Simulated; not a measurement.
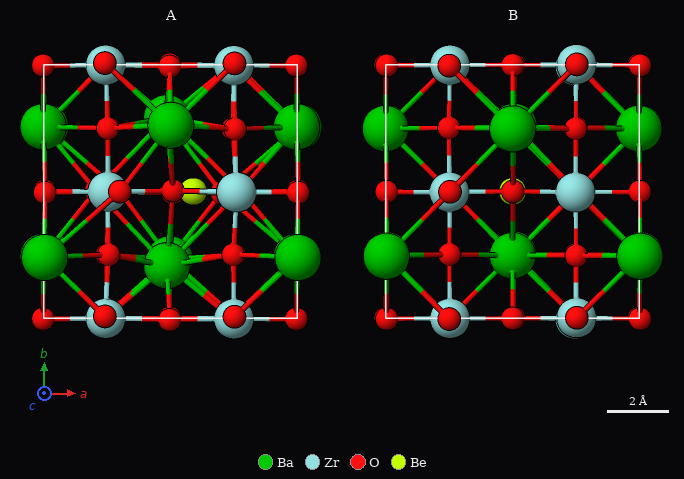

Two geometries of a defect cell of composition Ba8Zr8O24Be, drawn at one scale. One is the start of a relaxation, the other its converged end. Style: ball-and-stick. Shown: the cell of the calculation, reduced to other axes (origin shifted), along the c axis. Lengths and directions refer to the drawn axes.

The calculation used DFT, PBEsol, PAW, plane waves. Set-up: plane-wave cutoff 420 eV; k-point mesh 1 × 1 × 1; mesh shifted by (0.25, 0.25, 0.25); collinear spin; atoms relaxed in a fixed cell; force threshold 0.03 eV/Å; at most 80 steps.

Which one is relaxed?

Answer. Structure A is the relaxed one. The atoms of the start lie slightly off their symmetric places, so part of the fall in energy undoes that. The atom that moves furthest is the Be atom (0.76 Å along +a). By element the largest moves are Be 0.76 Å, O 0.72 Å, Ba 0.36 Å, Zr 0.15 Å. The cell stays as it was. Some distances before and after: Be–O 2.051 → 3.218 Å, Ba–O 2.964 → 3.608 Å, Ba–Ba 4.105 → 3.480 Å, Ba–O 2.938 → 3.546 Å. New bonds form, among them: Be–O (2.12 → 1.54 Å), Be–O (2.13 → 1.54 Å). Among the angles between lasting bonds that change: Zr–O–Be 89.2° → 133.6°, Zr–O–Zr 178.2° → 141.4°, Zr–O–Zr 178.5° → 141.8°. After 23 geometry steps the energy has fallen by 5.690 eV per cell of the calculation. Largest force component: 6.3 eV/Å at the start, 0.027 eV/Å at the end. The program noted that the starting moments weren't kept. Cost: 4.4 min on 7 threads of Arm Neoverse-V2, peak memory 1.8 GiB.

Limits of the set-up: the periodic images lie only 8.4 Å apart, so the values are limited by the cell's size.
